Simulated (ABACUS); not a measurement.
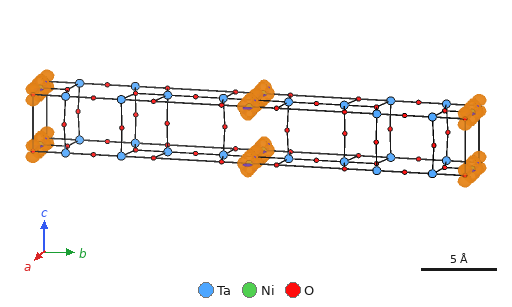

The picture shows: Ta4NiO11. Isosurfaces of the spin density (up minus down) at +0.03 (orange) and −0.03 e/Å³ (purple), seen slightly off an axis. Sticks mark near contacts.

Space group Cmmm; a generated structure, not necessarily the stable one; spin-polarised.

Method: Kohn-Sham DFT of a periodic cell, PBE, PseudoDojo NC SR 0.5 PBE standard in ABACUS.

The density is the valence pseudo-density of a pseudopotential calculation; it isn't the true density close to the nuclei.

```
Ta Ni O
1.0
     3.90990    0.00000    0.00000
     0.00000   29.65946    0.00000
     0.00000    0.00000    3.88590
Ta Ni O
8 2 22
Direct
  0.00000 0.79563 0.00000
  0.50000 0.29563 0.00000
  0.00000 0.20437 0.00000
  0.50000 0.70437 0.00000
  0.00000 0.07549 0.00000
  0.50000 0.57549 0.00000
  0.00000 0.92451 0.00000
  0.50000 0.42451 0.00000
  0.00000 0.50000 0.00000
  0.50000 0.00000 0.00000
  0.00000 0.86013 0.00000
  0.50000 0.36013 0.00000
  0.00000 0.13987 0.00000
  0.50000 0.63987 0.00000
  0.00000 0.27893 0.00000
  0.50000 0.77893 0.00000
  0.00000 0.72107 0.00000
  0.50000 0.22107 0.00000
  0.00000 0.56355 0.00000
  0.50000 0.06355 0.00000
  0.00000 0.43645 0.00000
  0.50000 0.93645 0.00000
  0.00000 0.00000 0.00000
  0.50000 0.50000 0.00000
  0.00000 0.07210 0.50000
  0.50000 0.57210 0.50000
  0.00000 0.92790 0.50000
  0.50000 0.42790 0.50000
  0.00000 0.20564 0.50000
  0.50000 0.70564 0.50000
  0.00000 0.79436 0.50000
  0.50000 0.29436 0.50000
```

Which atoms carry the moments, and with what signs?

Answer. The largest spin moments sit on Ni: +0.3 μB (×2) in one cell of 32 atoms, with smaller moments on other sites: O (up to +0.07 μB): parallel main moments (a ferromagnetic arrangement) in this solution. The cell of the calculation (16 atoms) carries 0.4 μB of net spin moment.

Cost: the PBE band structure behind this (16 atoms in its input) took 2.2 min (wall time) on 8 MPI ranks of Intel Xeon 6975P-C (Granite Rapids). The host was shared with other jobs, which can slow a run.
